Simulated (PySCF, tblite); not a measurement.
**C4H8BF3Si: geometry, infrared bands and NMR shifts**

What infrared bands and NMR shifts should C4H8BF3Si (`C=C(F)C[SiH2]CB(F)F`) show?

The runs use tblite 0.8.0 and PySCF 2.14.0, with density-fitted response routines of our own; the level of theory stands in each step. All values are computed, except where a source is named. Atoms are numbered from 0 throughout.

**1. Starting geometry**

17 atoms, charge 0, multiplicity 1; geometry from: force field or distance geometry start.

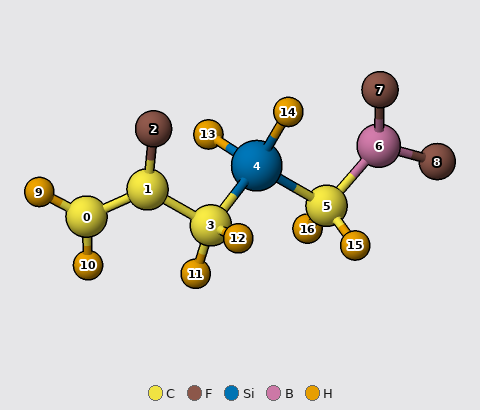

The starting geometry (carbon yellow, fluorine brown, silicon blue, boron pink, hydrogen amber), atoms numbered.

**2. Geometry optimisation with GFN2-xTB**

The job: settings as JSON, then the geometry in Å.

```
{"job": {"kind": "relax", "xc": "GFN2-xTB", "basis": "xTB"}, "charge": 0, "multiplicity": 1}
C      3.231300    -0.245700     0.236000
C      2.174700     0.542700    -0.007200
F      2.180600     1.868400     0.295700
C      0.949300    -0.034600    -0.612000
Si    -0.413700     0.248600     0.630900
C     -1.951800    -0.731000     0.310500
B     -3.148800     0.086000     0.989600
F     -2.936500     1.529000     1.055600
F     -4.472400    -0.477900     0.951000
H      4.136900     0.131500     0.681200
H      3.106900    -1.297400    -0.039900
H      1.138500    -1.119400    -0.795600
H      0.802700     0.451200    -1.567400
H      0.060200    -0.068100     1.988300
H     -0.780600     1.701800     0.530900
H     -2.191600    -0.851600    -0.768500
H     -1.892800    -1.721600     0.760200
```

On the command line:

```sh
OMP_NUM_THREADS=1 python probes_run.py task.json out
```

One launch serves the whole session: the jobs run in the order shown.

What it wrote:

```text
step      E/eV     max force
  0    -811.70467    3.812
  1    -812.22804    2.796
  2    -812.40381    3.692
  3    -812.62227    0.880
  4    -812.66814    0.668
  5    -812.72840    0.510
  6    -812.74211    0.406
  7    -812.77795    0.461
  8    -812.79540    0.407
  9    -812.81258    0.375
 10    -812.82584    0.274
 11    -812.83732    0.252
 12    -812.84554    0.239
 13    -812.85258    0.255
 14    -812.85862    0.218
 15    -812.86343    0.164
 16    -812.86758    0.145
 17    -812.87110    0.129
 18    -812.87373    0.142
 19    -812.87591    0.135
 20    -812.87806    0.114
 21    -812.88030    0.147
 22    -812.88243    0.130
 23    -812.88418    0.099
 24    -812.88577    0.116
 25    -812.88756    0.125
 26    -812.88971    0.159
 27    -812.89226    0.149
 28    -812.89533    0.140
 29    -812.89883    0.153
 30    -812.90233    0.175
 31    -812.90546    0.143
 32    -812.90836    0.141
 33    -812.91159    0.138
 34    -812.91551    0.159
 35    -812.91983    0.184
 36    -812.92395    0.196
 37    -812.92731    0.180
 38    -812.92992    0.115
 39    -812.93170    0.183
 40    -812.93454    0.172
 41    -812.93749    0.132
 42    -812.94414    0.150
 43    -812.94612    0.136
 44    -812.94889    0.110
 45    -812.95249    0.162
 46    -812.95494    0.196
 47    -812.95997    0.147
 48    -812.96355    0.189
 49    -812.96642    0.195
 50    -812.96918    0.204
 51    -812.97243    0.193
 52    -812.97604    0.136
 53    -812.97772    0.105
 54    -812.97916    0.093
 55    -812.98063    0.089
 56    -812.98244    0.089
 57    -812.98481    0.122
 58    -812.98700    0.114
 59    -812.98915    0.115
 60    -812.99094    0.110
 61    -812.99320    0.114
 62    -812.99531    0.124
 63    -812.99717    0.121
 64    -812.99904    0.116
 65    -813.00152    0.121
 66    -813.00491    0.174
 67    -813.00845    0.241
 68    -813.01123    0.165
 69    -813.01477    0.131
 70    -813.01891    0.125
 71    -813.02179    0.114
 72    -813.02459    0.096
 73    -813.02570    0.095
 74    -813.02632    0.072
 75    -813.02675    0.047
 76    -813.02709    0.050
 77    -813.02735    0.031
 78    -813.02759    0.035
 79    -813.02781    0.035
 80    -813.02801    0.047
 81    -813.02817    0.036
 82    -813.02831    0.034
 83    -813.02843    0.028
 84    -813.02860    0.027
 85    -813.02881    0.025
 86    -813.02904    0.033
 87    -813.02921    0.036
 88    -813.02933    0.032
 89    -813.02943    0.024
 90    -813.02953    0.024
 91    -813.02964    0.018
 92    -813.02971    0.018
 93    -813.02975    0.013
 94    -813.02977    0.011
 95    -813.02978    0.010
```

Step by step: (not every step is listed)

```csv
step,energy from step 0 (eV),largest force (eV/Å)
0,0.0000,3.8125
1,-0.5234,2.7961
2,-0.6991,3.6917
3,-0.9176,0.8802
4,-0.9635,0.6679
5,-1.0237,0.5104
6,-1.0374,0.4060
7,-1.0733,0.4615
8,-1.0907,0.4066
16,-1.1629,0.1453
24,-1.1811,0.1164
32,-1.2037,0.1415
40,-1.2299,0.1717
48,-1.2589,0.1886
56,-1.2778,0.0886
64,-1.2944,0.1163
72,-1.3199,0.0958
80,-1.3233,0.0467
88,-1.3247,0.0323
90,-1.3249,0.0244
91,-1.3250,0.0178
92,-1.3250,0.0179
93,-1.3251,0.0128
94,-1.3251,0.0107
95,-1.3251,0.0099
```

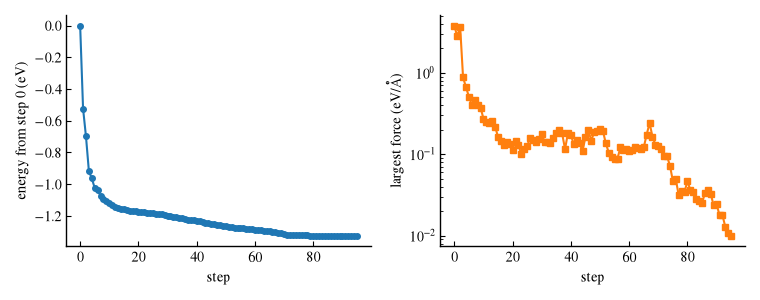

Energy and largest force along the relaxation.

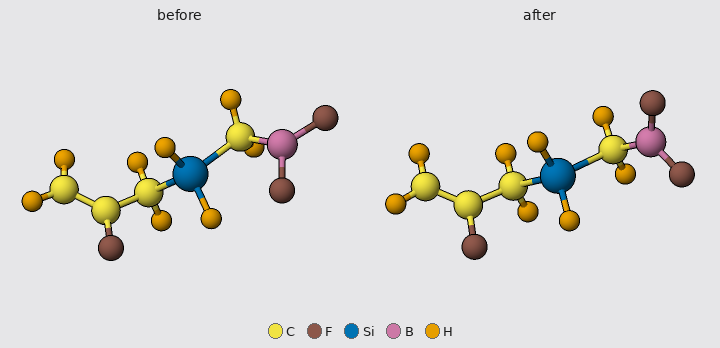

Before and after, at one scale.

Distances of close pairs at the start and the end, largest changes first:

```csv
bond,before (Å),after (Å),change (Å)
B6–F7,1.460,1.322,-0.138
B6–F8,1.439,1.323,-0.117
Si4–C5,1.851,1.919,+0.068
C5–B6,1.600,1.547,-0.053
C3–Si4,1.866,1.918,+0.052
Si4–H14,1.502,1.464,-0.038
C3–H11,1.116,1.088,-0.028
C5–H15,1.112,1.087,-0.025
```

The end geometry stands in the next job.

**3. Infrared spectrum with GFN2-xTB**

The job: settings as JSON, then the geometry in Å.

```
{"job": {"kind": "ir", "xc": "GFN2-xTB", "basis": "xTB"}, "charge": 0, "multiplicity": 1}
C      3.331909    -0.301139     0.305801
C      2.247512     0.363004    -0.046006
F      2.259683     1.720373     0.027336
C      0.943771    -0.164558    -0.508897
Si    -0.455230     0.372652     0.688136
C     -2.063251    -0.419184     0.001463
B     -3.230594     0.015581     0.918758
F     -3.934048     1.118134     0.724453
F     -3.556879    -0.626792     2.027978
H      4.215383     0.209525     0.642635
H      3.362329    -1.372254     0.256701
H      1.011796    -1.246671    -0.598649
H      0.736440     0.242932    -1.500757
H     -0.161496    -0.149773     2.028282
H     -0.573476     1.831838     0.701930
H     -2.206832    -0.083095    -1.022476
H     -1.934016    -1.498542    -0.007136
```

What it wrote:

```text
mode    cm-1     km/mol
  1      23.7      0.78
  2      33.9      1.01
  3      56.1      0.38
  4      61.7      1.65
  5      67.0      2.00
  6     133.1      1.66
  7     168.8      4.75
  8     297.9      0.03
  9     356.1      3.42
 10     431.6     29.01
 11     437.5      7.56
 12     439.2     35.71
 13     508.0      6.19
 14     537.4     28.05
 15     571.9      0.25
 16     702.2     52.72
 17     706.6     26.39
 18     720.4    272.85
 19     741.3      3.20
 20     756.3     36.66
 21     763.9    230.70
 22     788.1     85.19
 23     811.3     28.06
 24     861.1     38.03
 25     882.9     96.10
 26     938.1      7.30
 27    1002.2     42.80
 28    1094.5     43.81
 29    1105.9    245.07
 30    1200.5    104.24
 31    1226.2    123.49
 32    1262.6    376.23
 33    1274.8    546.86
 34    1378.4      6.13
 35    1433.9      4.64
 36    1443.6     25.34
 37    1729.8    134.61
 38    2238.7    304.30
 39    2275.0    225.14
 40    2964.7     22.01
 41    3017.4      9.13
 42    3019.9     14.15
 43    3021.4     27.18
 44    3136.6      1.10
 45    3175.6     16.65
```

Which atoms move in the most intense modes:

```csv
cm⁻¹,km/mol,atoms
720,272.9,"H13 31 %, H14 30 %, Si4 21 %"
764,230.7,"H14 42 %, H13 38 %"
1106,245.1,"H15 36 %, H16 35 %, C5 24 %"
1263,376.2,"B6 71 %, F8 13 %"
1275,546.9,B6 69 %
1730,134.6,"C1 56 %, C0 38 %"
2239,304.3,H13 96 %
2275,225.1,H14 96 %
```

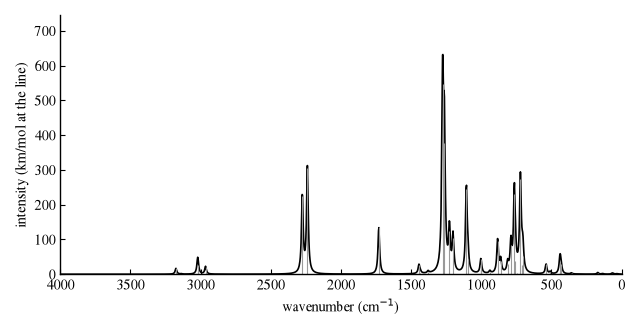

The infrared spectrum from these modes, unscaled. Lines are broadened to a width of 14 cm⁻¹ (Lorentzian).

**4. Shielding tensors: PBE0/pcSseg-1**

Settings changed since step 3:

```diff
@@ -1,2 +1,2 @@
-{"job": {"kind": "ir", "xc": "GFN2-xTB", "basis": "xTB"}, "charge": 0, "multiplicity": 1}
+{"job": {"kind": "nmr", "xc": "PBE0", "basis": "pcSseg-1"}, "charge": 0, "multiplicity": 1}
 C      3.331909    -0.301139     0.305801
```

Level: GIAO PBE0/pcSseg-1 NMR shielding, non-relativistic, gas phase.

What it wrote:

```text
coarse grid: 15272 points
cycle   1  E = -770.3630710142  dE =  9.445e-01  |g| = 8.176e-01  |ddm| = 3.649e+00
cycle   2  E = -770.2921609989  dE =  7.091e-02  |g| = 1.082e+00  |ddm| = 1.093e+00
cycle   3  E = -770.4816179722  dE = -1.895e-01  |g| = 9.862e-02  |ddm| = 6.268e-01
cycle   4  E = -770.4836347723  dE = -2.017e-03  |g| = 3.855e-02  |ddm| = 1.055e-01
cycle   5  E = -770.4839751537  dE = -3.404e-04  |g| = 1.194e-02  |ddm| = 3.567e-02
cycle   6  E = -770.4840041960  dE = -2.904e-05  |g| = 3.581e-03  |ddm| = 1.066e-02
cycle   7  E = -770.4840072071  dE = -3.011e-06  |g| = 8.185e-04  |ddm| = 3.483e-03
final grid: 145760 points
cycle   8  E = -770.5491680917  dE = -6.141e-05  |g| = 8.349e-03  |ddm| = 2.349e-02
cycle   9  E = -770.5491600473  dE =  8.044e-06  |g| = 1.076e-02  |ddm| = 1.382e-02
cycle  10  E = -770.5491833309  dE = -2.328e-05  |g| = 1.250e-03  |ddm| = 7.806e-03
cycle  11  E = -770.5491835676  dE = -2.367e-07  |g| = 2.282e-04  |ddm| = 1.029e-03
cycle  12  E = -770.5491835756  dE = -8.026e-09  |g| = 6.633e-05  |ddm| = 1.841e-04
cycle  13  E = -770.5491835766  dE = -1.008e-09  |g| = 1.553e-05  |ddm| = 7.026e-05
cycle  14  E = -770.5491835767  dE = -5.343e-11  |g| = 4.190e-06  |ddm| = 1.627e-05
converged SCF energy = -770.5491835767

GIAO shielding tensors (ppm)
atom      isotropic    diamagn.    paramagn.     s11        s22        s33       span
  0 C       93.352     256.379    -163.028     -2.686    126.652    156.089    158.774
  1 C       11.233     252.376    -241.143    -98.022     62.336     69.384    167.406
  2 F      255.124     477.488    -222.364    151.034    272.671    341.668    190.634
  3 C      162.138     254.974     -92.836    143.560    152.301    190.551     46.991
  4 Si     385.054     882.873    -497.819    361.250    378.463    415.449     54.200
  5 C      186.966     261.754     -74.788    175.756    184.862    200.278     24.522
  6 B       71.566     193.291    -121.725     39.330     80.720     94.647     55.318
  7 F      241.120     465.859    -224.739     70.838    292.988    359.533    288.695
  8 F      240.749     466.154    -225.405     69.470    292.054    360.722    291.252
  9 H       27.018      28.190      -1.173     23.947     25.144     31.961      8.014
 10 H       27.362      31.811      -4.448     24.977     25.664     31.446      6.469
 11 H       29.872      34.387      -4.515     25.517     30.224     33.874      8.357
 12 H       29.590      32.424      -2.834     25.538     29.087     34.145      8.607
 13 H       27.375      31.290      -3.915     23.622     26.981     31.521      7.899
 14 H       27.138      31.168      -4.029     22.735     27.443     31.236      8.500
 15 H       31.306      33.321      -2.014     26.843     29.662     37.413     10.570
 16 H       31.261      33.320      -2.058     26.790     29.588     37.406     10.615
```

Wall time 30 s (1 thread of Arm Neoverse V2, shared host); peak memory 0.87 GiB.

Shifts follow as δ = σ(reference) − σ, with reference shieldings (ppm) from runs at the same level and on the same kind of geometry: ¹H TMS 31.72, ¹³C TMS 186.9, ²⁹Si TMS 349.2, ¹⁹F CFCl3 170.9, ¹¹B BF3·OEt2 100.1. The references are single molecules in the gas phase, so shifts against H2O, NH3, PH3, H3PO4 or CFCl3 are not on the usual liquid scales and can be off by tens of ppm. Atoms listed in one row are averaged.

```csv
atoms,environment,σ (ppm),δ (ppm),δ scaled to CDCl3
C1,fully substituted alkene carbon,11.2,175.7,169.6
C0,terminal =CH2 carbon,93.4,93.6,89.4
C3,allylic sp3 CH2 bonded to Si,162.1,24.8,22.3
C5,sp3 CH2 bonded to B and Si,187.0,0.0,-2.0
H9,hydrogen on a terminal =CH2 carbon,27.02,4.70,4.54
"H13, H14",hydrogen on a silicon bonded to 2 C,27.26,4.46,–
H10,hydrogen on a terminal =CH2 carbon,27.36,4.35,4.21
"H11, H12",hydrogen on an allylic sp3 CH2 bonded to Si,29.73,1.99,1.98
"H15, H16",hydrogen on an sp3 CH2 bonded to B and Si,31.28,0.43,0.51
"F7, F8",fluorine bonded to B,240.9,-70.0,–
F2,vinylic fluorine,255.1,-84.2,–
Si4,"silicon bonded to 2 C, 2 H",385.1,-35.9,–
B6,"boron bonded to C, 2 F",71.6,28.5,–
```

The scaled column applies a straight-line fit of computed shieldings to shifts measured in CDCl3, and one for carbons that bear F (root-mean-square error 0.16 ppm for H, 1.9 ppm for C).

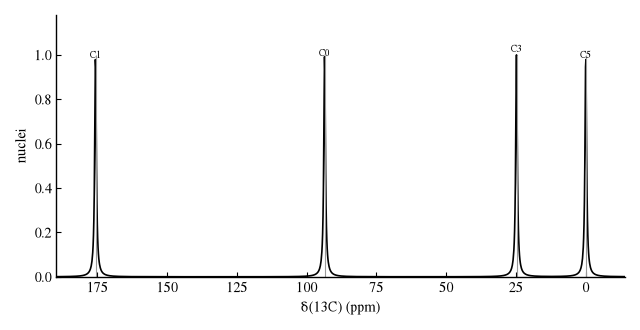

¹³C lines at the computed shifts, without couplings. Lines are broadened to a width of 0.70 ppm (Lorentzian).

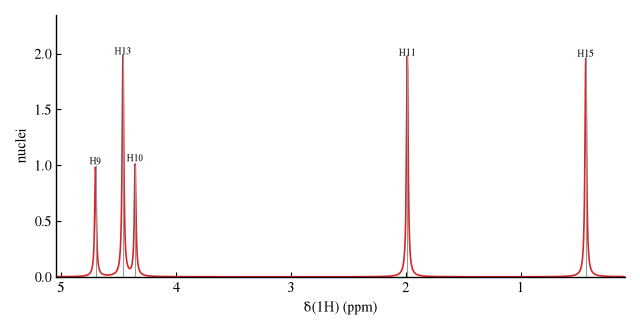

¹H lines at the computed shifts, without couplings. Lines are broadened to a width of 0.02 ppm (Lorentzian).

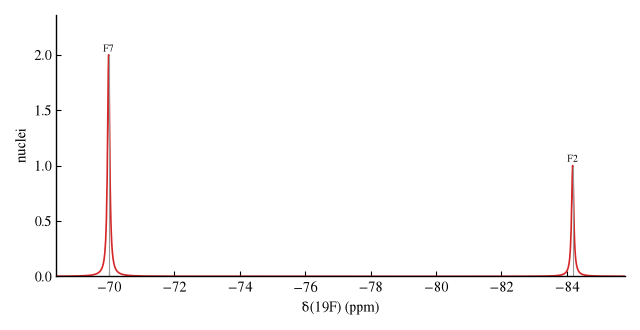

¹⁹F lines at the computed shifts, without couplings. Lines are broadened to a width of 0.08 ppm (Lorentzian).

The run also stored atomic charges by several schemes (e):

```csv
atoms,Mulliken,IAO,Hirshfeld,ESP fit
C0,-0.21,-0.40,-0.14,-0.71
C1,0.13,0.31,0.09,0.41
F2,-0.29,-0.29,-0.09,-0.20
C3,-0.50,-0.56,-0.16,-0.52
Si4,0.63,0.79,0.36,0.63
C5,-0.78,-0.73,-0.24,-0.78
B6,0.77,0.72,0.30,0.79
"F7, F8",-0.30,-0.32,-0.15,-0.31
```

Mulliken charges:

C0 -0.21; C1 0.13; F2 -0.29; C3 -0.50; Si4 0.63; C5 -0.78; B6 0.77; F7 -0.29; F8 -0.30; H9 0.13; H10 0.12; H11 0.15; H12 0.17; H13 -0.05; H14 -0.03; H15 0.17; H16 0.17

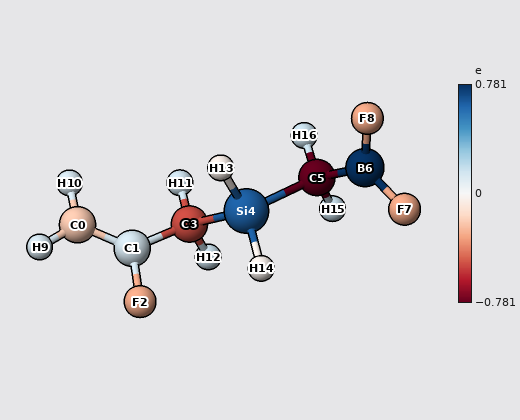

Mulliken charges, as colours on the atoms.

Mayer bond orders: C0–C1 1.93, C1–F2 0.92, C1–C3 1.04, C3–Si4 0.86, Si4–C5 0.87, C5–B6 1.02, B6–F7 1.11, B6–F8 1.10.

**5. Outcome**

| quantity | value |
| --- | --- |
| strongest single infrared mode (GFN2-xTB) | 1275 cm⁻¹, 547 km/mol |
| zero-point energy (GFN2-xTB) | 71.2 kcal/mol |
| ¹³C shifts against TMS (PBE0/pcSseg-1) | 175.7, 93.6, 24.8, 0.0 ppm |
| ¹H shifts against TMS (PBE0/pcSseg-1, means over atoms taken as alike) | 4.70, 4.46, 4.35, 1.99, 0.43 ppm |
| ¹⁹F shifts against CFCl3 (PBE0/pcSseg-1, means over atoms taken as alike) | -70.0, -84.2 ppm |
| ²⁹Si shifts against TMS (PBE0/pcSseg-1) | -35.9 ppm |
| ¹¹B shifts against BF3·OEt2 (PBE0/pcSseg-1) | 28.5 ppm |

**Reading.** Over 95 steps the energy fell by 1.325 eV; of the close pairs, B6–F7 changed most, 1.460 to 1.322 Å. All 45 modes are real, so the xTB geometry is a minimum. The strongest single mode, at 1275 cm⁻¹, moves mainly B6. GFN2-xTB is a fitted tight-binding method: band positions and strengths are rough. Its intensities can rank the bands wrongly. At PBE0/pcSseg-1: Shielding is most anisotropic at F7, F8 (span 290 ppm, paramagnetic term -225 ppm).
